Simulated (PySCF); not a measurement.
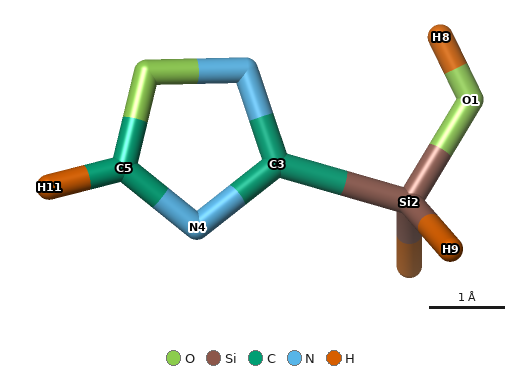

Fig. 1: The input geometry (stick view, seen at a tilt; atoms are numbered from 1 in the order of the input).

## C₂H₄N₂O₂Si: geometry relaxation

System: C₂H₄N₂O₂Si, SMILES O[SiH2]c1ncon1.
Method: PBE0-D3(BJ)/def2-SVP geometry optimisation, gas phase (PySCF 2.14.0).

## Output
```
step   0  E = -627.21476339  max force = 0.045685
step   1  E = -627.22163747  max force = 0.007406
step   2  E = -627.22210588  max force = 0.002911
step   3  E = -627.22215234  max force = 0.003988
step   4  E = -627.22224769  max force = 0.001807
step   5  E = -627.22225332  max force = 0.001403
step   6  E = -627.22225990  max force = 0.000494
step   7  E = -627.22226061  max force = 0.000614
step   8  E = -627.22226211  max force = 0.000301
optimisation converged
```

## Trajectory as extended XYZ (Å, eV, eV/Å), 9 frames, from step=0 to step=8
```
11
Properties=species:S:1:pos:R:3:forces:R:3 step=0 energy=-17067.38304
O    -2.2983   -0.5473    1.3094   -1.6635   0.5697  -0.3641
Si   -1.6372    0.3775    0.1477    0.4540   0.1903   0.3534
C     0.2024    0.0425    0.1795    2.3393  -0.1365  -0.0218
N     1.1841    0.6344   -0.6342   -2.3492   0.6566  -0.6144
C     2.2570    0.0917   -0.2552    0.2658  -0.3701   0.7092
O     2.1045   -0.7692    0.7440    0.0171  -0.1581   0.0239
N     0.7790   -0.7989    1.0175   -1.1329   0.0121   0.1148
H    -1.7853   -1.1034    1.8470    1.2053  -1.1508   1.0935
H    -1.8519    1.7980    0.4734   -0.0576   0.3261  -0.1791
H    -2.1487   -0.0335   -1.1423   -0.2817   0.0127  -0.8016
H     3.2326    0.2824   -0.6227    1.2033   0.0482  -0.3138
11
Properties=species:S:1:pos:R:3:forces:R:3 step=1 energy=-17067.57010
O    -1.9336   -0.7049    1.2850    0.1787  -0.3180   0.3725
Si   -1.2647    0.2355    0.1022    0.0349   0.0868  -0.2361
C     0.5943   -0.0934    0.1041   -0.1855  -0.0902  -0.0067
N     1.5318    0.4771   -0.7229    0.3635  -0.0623   0.0883
C     2.6226   -0.1006   -0.3255   -0.1140   0.1250  -0.1154
O     2.4359   -0.9730    0.6557    0.0841  -0.0299   0.0562
N     1.0946   -0.9683    0.9376    0.0381   0.0418  -0.0059
H    -1.3376   -1.2534    1.8251   -0.2182   0.3533  -0.3808
H    -1.4878    1.6902    0.3198   -0.0090   0.0025   0.1281
H    -1.7956   -0.1021   -1.2506    0.0004  -0.0825   0.0782
H     3.6485    0.0404   -0.6803   -0.1732  -0.0266   0.0215
11
Properties=species:S:1:pos:R:3:forces:R:3 step=2 energy=-17067.58284
O    -1.9158   -0.7096    1.2818   -0.0659  -0.0948   0.1306
Si   -1.2718    0.2395    0.0925    0.0100   0.1111  -0.1354
C     0.5885   -0.0871    0.0932    0.0884  -0.0316   0.0805
N     1.5431    0.4808   -0.7200    0.0983  -0.1039  -0.0549
C     2.6220   -0.1072   -0.3172   -0.0057   0.1497  -0.0351
O     2.4297   -0.9683    0.6725   -0.1138  -0.0079  -0.0237
N     1.0847   -0.9540    0.9389   -0.0702  -0.0369   0.0452
H    -1.2890   -1.2390    1.7891    0.0309   0.0408  -0.0584
H    -1.5073    1.6884    0.3424    0.0145  -0.0126   0.0372
H    -1.8193   -0.1139   -1.2465    0.0135  -0.0270   0.0153
H     3.6435    0.0178   -0.6765   -0.0001   0.0132  -0.0014
11
Properties=species:S:1:pos:R:3:forces:R:3 step=3 energy=-17067.58411
O    -1.8957   -0.7087    1.2868   -0.2051   0.0654  -0.0362
Si   -1.2778    0.2444    0.0836   -0.0033   0.0466  -0.0372
C     0.5809   -0.0930    0.0780    0.0360  -0.0230  -0.1045
N     1.5457    0.4604   -0.7371   -0.1080   0.1501   0.0579
C     2.6218   -0.1033   -0.3038   -0.1230  -0.1506  -0.0339
O     2.4115   -0.9664    0.6825    0.0729  -0.0386   0.1373
N     1.0642   -0.9558    0.9345    0.0693   0.0766  -0.0517
H    -1.2379   -1.2236    1.7604    0.1739  -0.1381   0.1208
H    -1.5078    1.6902    0.3560    0.0134  -0.0083  -0.0251
H    -1.8424   -0.1222   -1.2425    0.0024   0.0195  -0.0242
H     3.6459    0.0255   -0.6482    0.0716   0.0005  -0.0031
11
Properties=species:S:1:pos:R:3:forces:R:3 step=4 energy=-17067.58670
O    -1.8938   -0.7136    1.2855   -0.0929   0.0260  -0.0133
Si   -1.2792    0.2449    0.0819    0.0036   0.0021  -0.0011
C     0.5807   -0.0886    0.0774   -0.0089   0.0119  -0.0164
N     1.5459    0.4664   -0.7345   -0.0538  -0.0207   0.0134
C     2.6178   -0.1099   -0.3052    0.0569   0.0039   0.0160
O     2.4099   -0.9624    0.6913   -0.0034  -0.0184  -0.0066
N     1.0624   -0.9470    0.9391    0.0066   0.0350  -0.0079
H    -1.2309   -1.2295    1.7570    0.0741  -0.0470   0.0367
H    -1.5083    1.6902    0.3537   -0.0006   0.0002  -0.0122
H    -1.8404   -0.1185   -1.2471   -0.0010   0.0121  -0.0092
H     3.6441    0.0153   -0.6488    0.0194  -0.0051   0.0006
11
Properties=species:S:1:pos:R:3:forces:R:3 step=5 energy=-17067.58686
O    -1.8937   -0.7164    1.2847   -0.0059  -0.0014   0.0025
Si   -1.2821    0.2451    0.0803    0.0059  -0.0038   0.0018
C     0.5793   -0.0847    0.0750    0.0722   0.0151   0.0103
N     1.5491    0.4649   -0.7343   -0.0041   0.0057  -0.0415
C     2.6206   -0.1118   -0.3021   -0.0232   0.0077  -0.0038
O     2.4074   -0.9620    0.6953   -0.0302   0.0197   0.0176
N     1.0598   -0.9385    0.9415   -0.0079  -0.0547   0.0226
H    -1.2252   -1.2321    1.7528    0.0064   0.0058  -0.0097
H    -1.5126    1.6902    0.3506   -0.0048   0.0010  -0.0016
H    -1.8431   -0.1161   -1.2497    0.0012   0.0042  -0.0011
H     3.6489    0.0088   -0.6439   -0.0095   0.0006   0.0028
11
Properties=species:S:1:pos:R:3:forces:R:3 step=6 energy=-17067.58703
O    -1.8923   -0.7173    1.2827    0.0131  -0.0045   0.0023
Si   -1.2823    0.2457    0.0781    0.0038  -0.0123   0.0032
C     0.5792   -0.0853    0.0737    0.0107  -0.0027  -0.0024
N     1.5490    0.4607   -0.7376    0.0041  -0.0029  -0.0032
C     2.6196   -0.1128   -0.2988    0.0083   0.0035  -0.0002
O     2.4053   -0.9578    0.7030   -0.0171   0.0055  -0.0141
N     1.0571   -0.9371    0.9439   -0.0038  -0.0032   0.0254
H    -1.2193   -1.2321    1.7462   -0.0110   0.0112  -0.0107
H    -1.5129    1.6907    0.3494   -0.0030   0.0007  -0.0007
H    -1.8437   -0.1140   -1.2521    0.0006   0.0035  -0.0018
H     3.6486    0.0067   -0.6385   -0.0056   0.0013   0.0022
11
Properties=species:S:1:pos:R:3:forces:R:3 step=7 energy=-17067.58705
O    -1.8925   -0.7182    1.2788    0.0101  -0.0020  -0.0019
Si   -1.2820    0.2458    0.0752    0.0006  -0.0051   0.0037
C     0.5795   -0.0851    0.0748   -0.0316   0.0169   0.0040
N     1.5497    0.4586   -0.7375   -0.0040  -0.0166   0.0034
C     2.6194   -0.1140   -0.2958    0.0052  -0.0084   0.0101
O     2.4031   -0.9558    0.7085    0.0206   0.0002   0.0052
N     1.0553   -0.9333    0.9498    0.0090   0.0098  -0.0216
H    -1.2175   -1.2320    1.7405   -0.0102   0.0041  -0.0017
H    -1.5142    1.6905    0.3468   -0.0022  -0.0001  -0.0007
H    -1.8413   -0.1129   -1.2562    0.0015   0.0014  -0.0025
H     3.6487    0.0038   -0.6347    0.0010  -0.0003   0.0021
11
Properties=species:S:1:pos:R:3:forces:R:3 step=8 energy=-17067.58709
O    -1.8938   -0.7185    1.2757    0.0063   0.0000  -0.0040
Si   -1.2820    0.2458    0.0731   -0.0026  -0.0008  -0.0014
C     0.5795   -0.0847    0.0749   -0.0155   0.0022   0.0024
N     1.5509    0.4561   -0.7378    0.0018  -0.0049   0.0017
C     2.6203   -0.1149   -0.2930   -0.0009  -0.0040   0.0052
O     2.4028   -0.9540    0.7131    0.0099  -0.0011   0.0021
N     1.0546   -0.9311    0.9521    0.0040   0.0098  -0.0072
H    -1.2192   -1.2321    1.7379   -0.0061   0.0005   0.0020
H    -1.5155    1.6904    0.3445   -0.0004  -0.0008   0.0005
H    -1.8393   -0.1121   -1.2593    0.0017  -0.0005  -0.0018
H     3.6499    0.0026   -0.6307    0.0020  -0.0004   0.0004
```

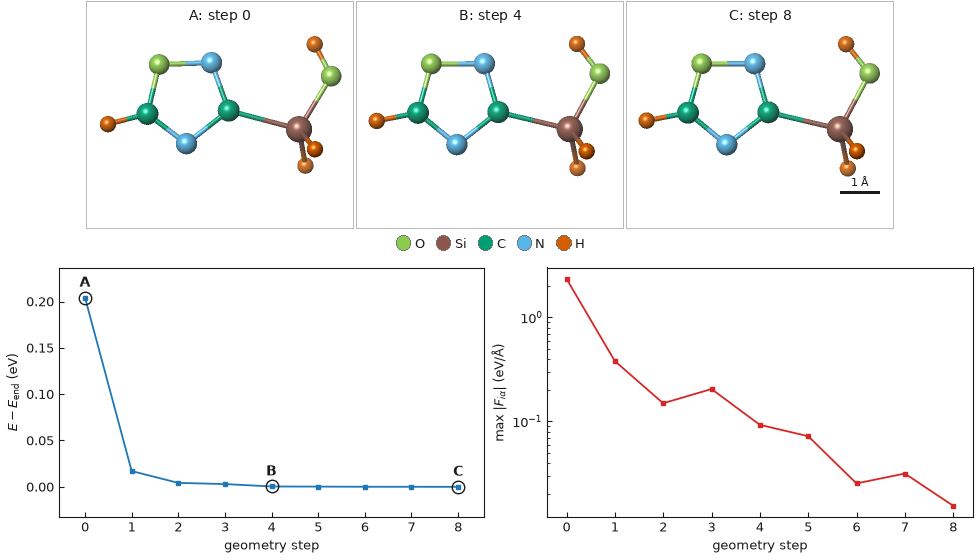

Fig. 2: Frames of the relaxation (ball-and-stick view, seen at a tilt) above the curves, on which the letters mark them (steps are counted from 0).

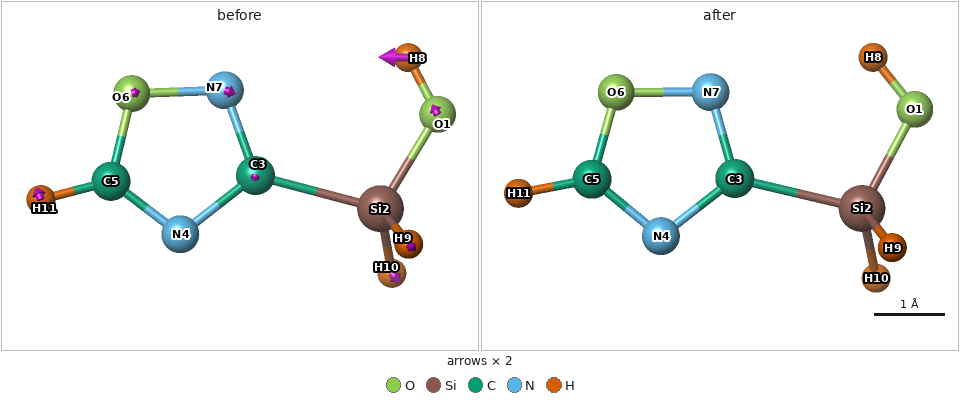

Fig. 3: Before (left) and after (right) the relaxation, at one scale (ball-and-stick view, seen at a tilt). The pink arrows give the displacements, magnified 2 times. After 8 geometry steps the energy has fallen by 0.204 eV. Largest force component: 2.3 eV/Å at the start, 0.015 eV/Å at the end. The atom that moves furthest after the best rigid fit is H8 (0.22 Å). By element the largest moves are H 0.22 Å, N 0.09 Å, O 0.08 Å, C 0.05 Å, Si 0.02 Å. Among the contacts that change: Si2–H10 1.447 → 1.488 Å, O1–H8 0.928 → 0.966 Å, O1–Si2 1.625 → 1.658 Å, N4–C5 1.261 → 1.291 Å. Among the angles that change: Si2–O1–H8 122.0° → 113.5°, Si2–C3–N7 123.7° → 118.1°, H9–Si2–H10 114.8° → 109.8°. (Atoms are counted from 1 in the order of the input.)

This output came from the following input.

## Input file
```
{"job": {"xc": "PBE0", "basis": "def2-SVP", "d3": "d3bj", "grid": 1, "shake": 0.01, "kind": "geom"}, "charge": 0, "multiplicity": 1}
O     -2.298290    -0.547310     1.309400
Si    -1.637220     0.377500     0.147750
C      0.202400     0.042520     0.179500
N      1.184100     0.634450    -0.634220
C      2.257030     0.091690    -0.255180
O      2.104500    -0.769170     0.744030
N      0.778980    -0.798930     1.017470
H     -1.785350    -1.103440     1.846970
H     -1.851890     1.797970     0.473410
H     -2.148740    -0.033500    -1.142290
H      3.232590     0.282390    -0.622670
```

The first line tells a small driver script what to run in PySCF; the rest is the geometry in Å.

Run as:
```bash
OMP_NUM_THREADS=1 python <driver script> task.json out
```

## Summary

| quantity | value |
| --- | --- |
| outcome | converged |
| total energy | −627.222262 hartree |
| dipole moment | 2.13 D |
| point group | Cs |
| hardware | 1 CPU thread, shared host |
| wall time | 54 s |
| peak memory | 0.51 GiB |

Hardware: one thread of Arm Neoverse V1. The machine was shared with other jobs.
